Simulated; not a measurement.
## Run report: GeHCl3 (charge +1), single-point calculation

GeHCl3, charge +1, multiplicity 2, computed with RPA (PBE0)/cc-pVDZ, UKS.

The run did not end well. The geometry is that of the parent species in another charge or spin state. The geometry comes from this level: PBE0-D4/def2-TZVP.

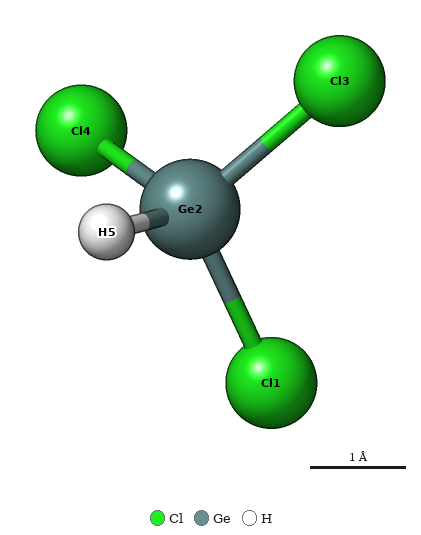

Fig. 1: The input geometry (ball-and-stick view, seen at a tilt; atoms are numbered from 1 in the order of the input). Sticks mark near contacts. Bond lengths as drawn: Cl–Ge 2.13 Å and Ge–H 1.52 Å.

What the run reported:

- outcome: stopped at the time limit
- hardware: 1 thread of Arm Neoverse N1, 24 GiB of memory available, shared host
- wall time: 3.2 min
- peak memory: 0.78 GiB

What went wrong:

The run was cut off by its time limit, so the output is incomplete.

The input:
```yaml
crystal:
  periodic: [false, false, false]
  atoms:
    - {symbol: Cl, position_ang: [-1.177700, -0.012800, 1.700700]}
    - {symbol: Ge, position_ang: [0.102400, 0.090600, 0.006200]}
    - {symbol: Cl, position_ang: [1.117900, -1.767600, -0.185300]}
    - {symbol: Cl, position_ang: [-1.095100, 0.385600, -1.725800]}
    - {symbol: H, position_ang: [1.102600, 1.230700, 0.163000]}
basis:
  gaussian: {orbitals: cc-pVDZ}
total_charge: 1
magnetization: {spin_polarized: true, initial_magnetization: 1}
hamiltonian: {xc: pbe0}
correlation: {method: rpa, frozen_orbitals: {Cl: 5, Ge: 9, H: 0}}
accuracy: high
```

Run as:
```bash
dft run molecule.yaml --threads 1 --pin off --max-ram 3480MiB --events-out events.jsonl --progress --plain --runs-dir runs
```

Log:
```
Functional definition: PBE0
  name "PBE0"
  parameter a = 0.25
  parameter kappa = 0.804
  parameter beta = 0.06672455060314922
  exchange = (1 - a)*pbe_x(kappa = kappa, mu = beta*pi^2/3) + a*exact_x
  correlation = pbe_c(beta = beta)
1924 factors; integrals over basis functions are off by at most 4.6e-9 eV
mean field evaluation 1: about -94072.6237 eV, gradient 1.7e1 eV
mean field evaluation 2: about -94072.7440 eV, gradient 1.7e1 eV
mean field evaluation 4: about -94074.3969 eV, gradient 2.8e0 eV
mean field evaluation 8: about -94074.4447 eV, gradient 2.2e-1 eV
mean field evaluation 16: about -94074.4451 eV, gradient 1.0e-3 eV
mean field evaluation 32: about -94074.4451 eV, gradient 4.3e-6 eV
mean field evaluation 64: about -94074.5616 eV, gradient 2.4e-1 eV
mean field evaluation 96: about -94074.6079 eV, gradient 1.3e-1 eV
mean field evaluation 128: about -94073.8931 eV, gradient 6.2e-1 eV
```
